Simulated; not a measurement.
CH9NO2Si2: nudged elastic band (part 1 of 2)

System: CH9NO2Si2.
Method: RKS PBE/6-31G*.

The run did not end well. It belongs to a series of runs on one base structure; here: band between the two ends.

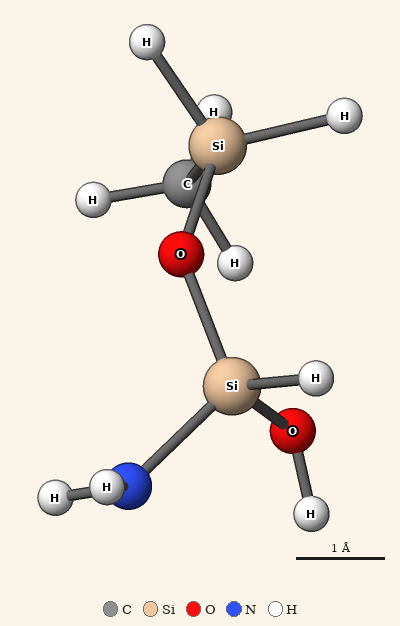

Figure 1. The starting structure (ball-and-stick view, seen at an oblique angle). Bond lengths as drawn: C–H 1.10 Å, C–Si 1.88 Å, H–N 1.02 Å, H–O 0.98 Å, H–Si 1.50 to 1.51 Å, N–Si 1.73 Å and O–Si 1.66 to 1.68 Å.

### Input file
```yaml
crystal:
  periodic: [false, false, false]
  atoms:
    - { symbol: C, position_ang: [-0.826434, -1.804899, 1.395899] }
    - { symbol: Si, position_ang: [0.829643, -1.489384, 0.561075] }
    - { symbol: O, position_ang: [0.710547, -0.322619, -0.641665] }
    - { symbol: Si, position_ang: [0.468186, 1.319146, -0.693034] }
    - { symbol: "N", position_ang: [-0.359815, 1.894825, -2.09988] }
    - { symbol: O, position_ang: [-0.450197, 1.648682, 0.669775] }
    - { symbol: H, position_ang: [-0.719975, -2.549965, 2.204223] }
    - { symbol: H, position_ang: [-1.572735, -2.183835, 0.677325] }
    - { symbol: H, position_ang: [-1.211585, -0.867982, 1.831623] }
    - { symbol: H, position_ang: [1.330473, -2.734238, -0.113227] }
    - { symbol: H, position_ang: [1.847038, -1.069386, 1.588135] }
    - { symbol: H, position_ang: [1.794024, 2.013986, -0.710857] }
    - { symbol: H, position_ang: [-1.244928, 1.460663, -2.369228] }
    - { symbol: H, position_ang: [0.206638, 2.083041, -2.928961] }
    - { symbol: H, position_ang: [-0.822581, 2.551166, 0.658197] }
basis:
  gaussian: { orbitals: "6-31G*" }
hamiltonian:
  xc: pbe
neb:
  order_check: false
  images: 7
  f_tol: 0.05
  max_iterations: 37
  final_atoms:
    - { symbol: C, position_ang: [-0.98129732, -1.75530995, 1.3981139] }
    - { symbol: Si, position_ang: [0.94024576, -1.62802346, 1.17758842] }
    - { symbol: O, position_ang: [0.8412297, -0.52003202, -0.56111822] }
    - { symbol: Si, position_ang: [0.61025339, 1.19284185, -0.79561328] }
    - { symbol: "N", position_ang: [-0.33260479, 1.43145547, -2.20544244] }
    - { symbol: O, position_ang: [-0.10999218, 1.63204304, 0.61980884] }
    - { symbol: H, position_ang: [-1.18012473, -2.02335103, 2.453819] }
    - { symbol: H, position_ang: [-1.40458585, -2.56561739, 0.78211621] }
    - { symbol: H, position_ang: [-1.5410182, -0.82611359, 1.18981743] }
    - { symbol: H, position_ang: [1.3353539, -0.98114818, -1.26846749] }
    - { symbol: H, position_ang: [1.0895018, -0.29225973, 1.99240697] }
    - { symbol: H, position_ang: [1.94543472, 1.79845313, -1.07807068] }
    - { symbol: H, position_ang: [-1.33408657, 1.23512865, -2.20755493] }
    - { symbol: H, position_ang: [-0.09822416, 2.19596548, -2.83802867] }
    - { symbol: H, position_ang: [0.19821352, 1.05516873, 1.37002493] }
  initial_path:
    images:
      - { positions_ang: [[-0.826434, -1.804899, 1.395899], [0.829643, -1.489384, 0.561075], [0.710547, -0.322619, -0.641665], [0.468186, 1.319146, -0.693034], [-0.359815, 1.894825, -2.09988], [-0.450197, 1.648682, 0.669775], [-0.719975, -2.549965, 2.204223], [-1.572735, -2.183835, 0.677325], [-1.211585, -0.867982, 1.831623], [1.330473, -2.734238, -0.113227], [1.847038, -1.069386, 1.588135], [1.794024, 2.013986, -0.710857], [-1.244928, 1.460663, -2.369228], [0.206638, 2.083041, -2.928961], [-0.822581, 2.551166, 0.658197]] }
      - { positions_ang: [[-0.76690875, -1.83025273, 1.46237632], [0.79193014, -1.52054902, 0.51558557], [0.6293334, -0.31941902, -0.63784304], [0.45809547, 1.32164332, -0.64825635], [-0.27109625, 1.88124381, -2.09584669], [-0.57436683, 1.69721802, 0.5897534], [-0.64011555, -2.59709784, 2.22058957], [-1.5731447, -2.13547029, 0.80131252], [-1.08560633, -0.89586796, 1.96352159], [1.11619604, -2.43883501, -0.30308236], [1.88183704, -1.16143905, 1.45803536], [1.75292754, 1.99517471, -0.5421164], [-1.12986607, 1.41146314, -2.38675013], [0.34910933, 1.97901573, -2.855187], [-0.96002548, 2.5623732, 0.48730764]] }
      - { positions_ang: [[-0.70738351, -1.85560647, 1.52885364], [0.75421727, -1.55171405, 0.47009615], [0.54811981, -0.31621904, -0.63402108], [0.44800494, 1.32414065, -0.6034787], [-0.18237751, 1.86766261, -2.09181338], [-0.69853667, 1.74575405, 0.50973179], [-0.5602561, -2.64423069, 2.23695613], [-1.5735544, -2.08710559, 0.92530003], [-0.95962765, -0.92375391, 2.09542017], [0.90191908, -2.14343202, -0.49293773], [1.91663607, -1.25349209, 1.32793572], [1.71183108, 1.97636343, -0.3733758], [-1.01480414, 1.36226329, -2.40427225], [0.49158067, 1.87499045, -2.781413], [-1.09746995, 2.57358039, 0.31641829]] }
      - { positions_ang: [[-0.64785826, -1.8809602, 1.59533096], [0.71650441, -1.58287907, 0.42460672], [0.46690621, -0.31301907, -0.63019911], [0.43791441, 1.32663797, -0.55870105], [-0.09365876, 1.85408142, -2.08778007], [-0.8227065, 1.79429007, 0.42971019], [-0.48039666, -2.69136353, 2.2533227], [-1.5739641, -2.03874088, 1.04928755], [-0.83364898, -0.95163987, 2.22731876], [0.68764212, -1.84802904, -0.68279309], [1.95143511, -1.34554514, 1.19783608], [1.67073463, 1.95755214, -0.2046352], [-0.8997422, 1.31306343, -2.42179438], [0.634052, 1.77096518, -2.70763899], [-1.23491443, 2.58478759, 0.14552893]] }
      - { positions_ang: [[-0.58833301, -1.90631394, 1.66180827], [0.67879155, -1.61404409, 0.37911729], [0.38569261, -0.30981909, -0.62637715], [0.42782389, 1.32913529, -0.5139234], [-0.00494001, 1.84050022, -2.08374676], [-0.94687634, 1.84282609, 0.34968859], [-0.40053721, -2.73849638, 2.26968927], [-1.57437381, -1.99037618, 1.17327506], [-0.7076703, -0.97952582, 2.35921735], [0.47336516, -1.55262605, -0.87264846], [1.98623415, -1.43759818, 1.06773644], [1.62963817, 1.93874086, -0.0358946], [-0.78468027, 1.26386357, -2.4393165], [0.77652333, 1.6669399, -2.63386499], [-1.3723589, 2.59599479, -0.02536042]] }
      - { positions_ang: [[-0.68657409, -1.86856294, 1.59588468], [0.7441551, -1.61753894, 0.57873508], [0.49957689, -0.36237232, -0.61006242], [0.47343126, 1.29506193, -0.58434587], [-0.08685621, 1.73823903, -2.11417068], [-0.7376553, 1.79013033, 0.41721865], [-0.59543409, -2.55971004, 2.3157217], [-1.53192682, -2.13418648, 1.07548535], [-0.91600728, -0.94117276, 2.06686737], [0.68886235, -1.40975658, -0.97160322], [1.76205106, -1.15126357, 1.29890407], [1.70858731, 1.90366893, -0.29643862], [-0.92203185, 1.25667984, -2.38137611], [0.55783646, 1.7991963, -2.68490591], [-0.9797158, 2.21078827, 0.32348592]] }
      - { positions_ang: [[-0.78481517, -1.83081194, 1.52996109], [0.80951865, -1.62103378, 0.77835286], [0.61346116, -0.41492555, -0.59374769], [0.51903864, 1.26098857, -0.65476834], [-0.1687724, 1.63597784, -2.1445946], [-0.52843426, 1.73743457, 0.48474872], [-0.79033097, -2.3809237, 2.36175413], [-1.48947983, -2.27799678, 0.97769564], [-1.12434425, -0.9028197, 1.77451739], [0.90435953, -1.26688712, -1.07055797], [1.53786797, -0.86492896, 1.5300717], [1.78753645, 1.86859699, -0.55698264], [-1.05938342, 1.24949611, -2.32343572], [0.33914959, 1.93145269, -2.73594683], [-0.58707269, 1.82558176, 0.67233225]] }
      - { positions_ang: [[-0.88305624, -1.79306095, 1.4640375], [0.87488221, -1.62452862, 0.97797064], [0.72734543, -0.46747879, -0.57743295], [0.56464601, 1.22691521, -0.72519081], [-0.25068859, 1.53371666, -2.17501852], [-0.31921322, 1.68473881, 0.55227878], [-0.98522785, -2.20213736, 2.40778656], [-1.44703284, -2.42180709, 0.87990593], [-1.33268122, -0.86446664, 1.48216741], [1.11985671, -1.12401765, -1.16951273], [1.31368489, -0.57859435, 1.76123934], [1.86648559, 1.83352506, -0.81752666], [-1.196735, 1.24231238, -2.26549532], [0.12046271, 2.06370909, -2.78698775], [-0.19442959, 1.44037524, 1.02117859]] }
      - { positions_ang: [[-0.98129732, -1.75530995, 1.3981139], [0.94024576, -1.62802346, 1.17758842], [0.8412297, -0.52003202, -0.56111822], [0.61025339, 1.19284185, -0.79561328], [-0.33260479, 1.43145547, -2.20544244], [-0.10999218, 1.63204304, 0.61980884], [-1.18012473, -2.02335103, 2.453819], [-1.40458585, -2.56561739, 0.78211621], [-1.5410182, -0.82611359, 1.18981743], [1.3353539, -0.98114818, -1.26846749], [1.0895018, -0.29225973, 1.99240697], [1.94543472, 1.79845313, -1.07807068], [-1.33408657, 1.23512865, -2.20755493], [-0.09822416, 2.19596548, -2.83802867], [0.19821352, 1.05516873, 1.37002493]] }
```

Run as:
```bash
dft run input.yaml --threads 2 --pin off --max-ram 3072MiB --backend cpu --events-out ev --progress --plain --runs-dir out
```

### Output
```
Engine: dft, x86_64-unknown-linux-gnu
Functional definition: PBE
  parameter kappa = 0.804
  parameter beta = 0.06672455060314922
  exchange = pbe_x(kappa = kappa, mu = beta*pi^2/3)
  correlation = pbe_c(beta = beta)
1433 factors; their error is unknown
mean field evaluation 1: about -22490.2642 eV, gradient 1.0e2 eV
mean field evaluation 2: about -22438.3446 eV, gradient 1.8e2 eV
mean field evaluation 4: about -22509.7284 eV, gradient 1.6e1 eV
mean field evaluation 8: about -22510.2155 eV, gradient 2.7e-1 eV
mean field evaluation 16: about -22510.1120 eV, gradient 1.4e-3 eV
mean field -22510.11201220 eV, -827.2313585465 hartree, gradient 3.3e-5 eV, S^2 0.000000; 0 other end points of the search recorded, 0 dependent functions left out
the calculation of the forces begins
reference -22510.11205299 eV, -827.2313600453 hartree; 33, 33 occupied and 83, 83 virtual orbitals, 1433 factors
1433 factors; their error is unknown
mean field evaluation 32: about -22507.6014 eV, gradient 4.3e-2 eV
mean field -22507.60141505 eV, -827.1390958028 hartree, gradient 2.8e-5 eV, S^2 0.000000; 0 other end points of the search recorded, 0 dependent functions left out
[... from here on the field's lines of each further geometry are left out, up to the last ...]
WARN: NEB end point (image 8): max|allowed force component| = 6.361e-2 eV/Å (the criterion of neb.relax_end_points is 1.000e-2). That is over neb.f_tol: it is no minimum, so the barrier can be far off. Relax it first
NEB iter   1: max|band force component| = 1.588e3 eV/Å  barrier→ = 214.7009 eV  barrier← = 212.1903 eV  Δτ_max = 0.1995 Å  (267 SCF iters)
NEB iter   2: max|band force component| = 1.953e2 eV/Å  barrier→ = 37.5294 eV  barrier← = 35.0188 eV  Δτ_max = 0.1994 Å  (229 SCF iters)
NEB iter   3: max|band force component| = 1.555e2 eV/Å  barrier→ = 27.0916 eV  barrier← = 24.5810 eV  Δτ_max = 0.2000 Å  (212 SCF iters)
NEB iter   4: max|band force component| = 9.058e1 eV/Å  barrier→ = 15.2444 eV  barrier← = 12.7338 eV  Δτ_max = 0.2000 Å  (218 SCF iters)
NEB iter   5: max|band force component| = 5.120e1 eV/Å  barrier→ = 9.5558 eV  barrier← = 7.0452 eV  Δτ_max = 0.2000 Å  (215 SCF iters)
NEB iter   6: max|band force component| = 2.592e1 eV/Å  barrier→ = 6.3810 eV  barrier← = 3.8704 eV  Δτ_max = 0.2000 Å  (223 SCF iters)
NEB iter   7: max|band force component| = 1.138e1 eV/Å  barrier→ = 4.7320 eV  barrier← = 2.2214 eV  Δτ_max = 0.2000 Å  (227 SCF iters)
NEB iter   8: max|band force component| = 1.180e1 eV/Å  barrier→ = 6.8038 eV  barrier← = 4.2932 eV  Δτ_max = 0.1035 Å  (224 SCF iters)
NEB iter   9: max|band force component| = 3.876e0 eV/Å  barrier→ = 3.7292 eV  barrier← = 1.2186 eV  Δτ_max = 0.2000 Å  (216 SCF iters)
NEB iter  10: max|band force component| = 6.009e0 eV/Å  barrier→ = 3.3551 eV  barrier← = 0.8445 eV  Δτ_max = 0.1000 Å  (234 SCF iters)
NEB iter  11: max|band force component| = 1.161e0 eV/Å  barrier→ = 3.3539 eV  barrier← = 0.8433 eV  Δτ_max = 0.2000 Å  (211 SCF iters)
NEB iter  12: max|band force component| = 1.514e0 eV/Å  barrier→ = 3.4226 eV  barrier← = 0.9120 eV  Δτ_max = 0.1032 Å  (235 SCF iters)
NEB iter  13: max|band force component| = 8.749e-1 eV/Å  barrier→ = 3.2381 eV  barrier← = 0.7275 eV  Δτ_max = 0.1041 Å  (209 SCF iters)
NEB iter  14: max|band force component| = 8.907e-1 eV/Å  barrier→ = 3.1506 eV  barrier← = 0.6400 eV  Δτ_max = 0.1022 Å  (209 SCF iters)
NEB iter  15: max|band force component| = 1.140e0 eV/Å  barrier→ = 3.0452 eV  barrier← = 0.5346 eV  Δτ_max = 0.1013 Å  (209 SCF iters)
NEB iter  16: max|band force component| = 8.082e-1 eV/Å  barrier→ = 2.9586 eV  barrier← = 0.4480 eV  Δτ_max = 0.2000 Å  (209 SCF iters)
NEB iter  17: max|band force component| = 2.946e-1 eV/Å  barrier→ = 2.8807 eV  barrier← = 0.3701 eV  CI = image 4  Δτ_max = 0.2000 Å  (212 SCF iters)
NEB iter  18: max|band force component| = 7.112e-1 eV/Å  barrier→ = 2.9978 eV  barrier← = 0.4872 eV  CI = image 4  Δτ_max = 0.1010 Å  (211 SCF iters)
NEB iter  19: max|band force component| = 5.981e-1 eV/Å  barrier→ = 3.0123 eV  barrier← = 0.5017 eV  CI = image 4  Δτ_max = 0.1985 Å  (211 SCF iters)
NEB iter  20: max|band force component| = 5.084e-1 eV/Å  barrier→ = 2.9181 eV  barrier← = 0.4075 eV  CI = image 4  Δτ_max = 0.1986 Å  (207 SCF iters)
NEB iter  21: max|band force component| = 5.142e-1 eV/Å  barrier→ = 2.8491 eV  barrier← = 0.3385 eV  CI = image 4  Δτ_max = 0.1985 Å  (216 SCF iters)
NEB iter  22: max|band force component| = 4.931e-1 eV/Å  barrier→ = 2.7935 eV  barrier← = 0.2829 eV  CI = image 4  Δτ_max = 0.2000 Å  (223 SCF iters)
NEB iter  23: max|band force component| = 6.190e-1 eV/Å  barrier→ = 2.7733 eV  barrier← = 0.2627 eV  CI = image 4  Δτ_max = 0.1999 Å  (205 SCF iters)
NEB iter  24: max|band force component| = 1.152e0 eV/Å  barrier→ = 2.8000 eV  barrier← = 0.2894 eV  CI = image 4  Δτ_max = 0.2000 Å  (212 SCF iters)
NEB iter  25: max|band force component| = 1.480e0 eV/Å  barrier→ = 2.8173 eV  barrier← = 0.3067 eV  CI = image 4  Δτ_max = 0.2000 Å  (204 SCF iters)
NEB iter  26: max|band force component| = 1.702e0 eV/Å  barrier→ = 2.8343 eV  barrier← = 0.3237 eV  CI = image 4  Δτ_max = 0.2000 Å  (205 SCF iters)
NEB iter  27: max|band force component| = 1.905e0 eV/Å  barrier→ = 2.8488 eV  barrier← = 0.3382 eV  CI = image 4  Δτ_max = 0.2000 Å  (206 SCF iters)
NEB iter  28: max|band force component| = 2.114e0 eV/Å  barrier→ = 2.8752 eV  barrier← = 0.3646 eV  CI = image 4  Δτ_max = 0.2000 Å  (204 SCF iters)
NEB iter  29: max|band force component| = 2.757e0 eV/Å  barrier→ = 2.9365 eV  barrier← = 0.4260 eV  CI = image 4  Δτ_max = 0.2000 Å  (207 SCF iters)
NEB iter  30: max|band force component| = 3.329e0 eV/Å  barrier→ = 3.0701 eV  barrier← = 0.5595 eV  CI = image 4  Δτ_max = 0.1997 Å  (204 SCF iters)
NEB iter  31: max|band force component| = 3.326e0 eV/Å  barrier→ = 3.2211 eV  barrier← = 0.7105 eV  CI = image 4  Δτ_max = 0.2000 Å  (211 SCF iters)
NEB iter  32: max|band force component| = 1.818e0 eV/Å  barrier→ = 3.3833 eV  barrier← = 0.8727 eV  CI = image 4  Δτ_max = 0.2000 Å  (205 SCF iters)
NEB iter  33: max|band force component| = 1.006e0 eV/Å  barrier→ = 3.3163 eV  barrier← = 0.8057 eV  CI = image 4  Δτ_max = 0.2000 Å  (207 SCF iters)
NEB iter  34: max|band force component| = 5.114e-1 eV/Å  barrier→ = 3.2562 eV  barrier← = 0.7456 eV  CI = image 4  Δτ_max = 0.2000 Å  (209 SCF iters)
NEB iter  35: max|band force component| = 4.725e-1 eV/Å  barrier→ = 3.2748 eV  barrier← = 0.7642 eV  CI = image 4  Δτ_max = 0.1295 Å  (212 SCF iters)
NEB iter  36: max|band force component| = 2.111e-1 eV/Å  barrier→ = 3.2508 eV  barrier← = 0.7402 eV  CI = image 4  Δτ_max = 0.1971 Å  (215 SCF iters)
the calculation of the forces begins
reference -22507.55234939 eV, -827.1372926731 hartree; 33, 33 occupied and 83, 83 virtual orbitals, 1433 factors
these checks for a lower state are left out or cut short: starts, cluster_reference, orbital_swaps, neighbouring_geometries, increment
1433 factors; their error is unknown
mean field -22507.59654348 eV, -827.1389167760 hartree, gradient 9.7e-6 eV, S^2 0.000000; 0 other end points of the search recorded, 0 dependent functions left out
the calculation of the forces begins
reference -22507.59658365 eV, -827.1389182524 hartree; 33, 33 occupied and 83, 83 virtual orbitals, 1433 factors
NEB iter  37: max|band force component| = 3.393e-1 eV/Å  barrier→ = 3.2420 eV  barrier← = 0.7314 eV  CI = image 4  Δτ_max = 0.0910 Å  (212 SCF iters)
```

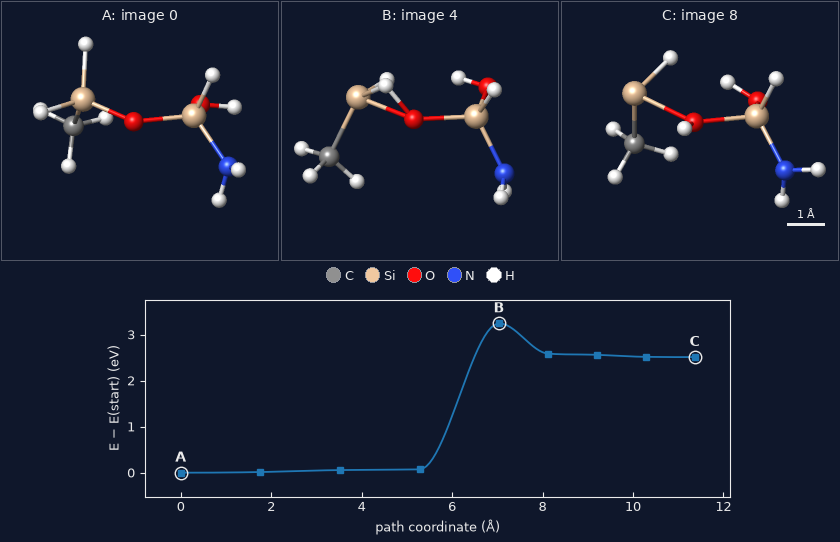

Figure 2. Images of the last band (counted from 0; ball-and-stick, seen at a tilt) above the energy along the path; the line is a cubic interpolation that uses the forces. The highest image is number 4, 3.242 eV above the start and 0.731 eV above the end (the climbing image); the end lies 2.511 eV above the start. The path is 11.36 Å long. The band had not converged after 37 iterations.

Run time: the PBE/6-31G* path search behind this (15 atoms in its input) lasted 15 min of wall time on 2 threads of AMD EPYC 7R43 (Zen 3), with a peak memory of 0.19 GiB. The host was shared, so the time is rough. The program was a development build.
